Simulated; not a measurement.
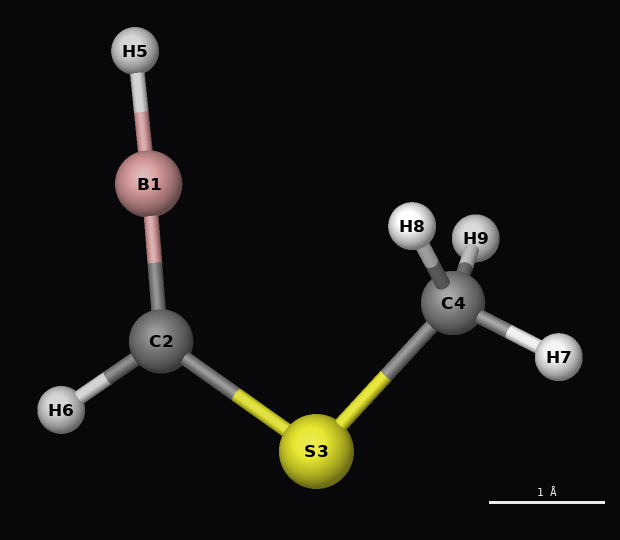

The view is orthographic, and the bar gives the scale. The computed structure is the end point of a PBE0-D4/def2-TZVP optimisation. No frequency run is at hand to confirm it as a minimum.

Give an XYZ file in the frame of the picture: x to the right, y up, z towards the viewer, origin at the mean of the atomic positions.

```xyz
9
C2H5BS
B   -1.34   0.88  -0.50
C   -1.24  -0.50  -0.38
S    0.12  -1.46   0.14
C    1.32  -0.16   0.45
H   -1.46   2.04  -0.61
H   -2.11  -1.09  -0.63
H    2.24  -0.63   0.78
H    0.96   0.51   1.23
H    1.51   0.41  -0.47
```

Cost: the PBE0-D4/def2-TZVP run behind this (9 atoms in its input) took 28 s of wall time on 2 threads of Arm Neoverse V2. The host was shared, and the program was a development build.
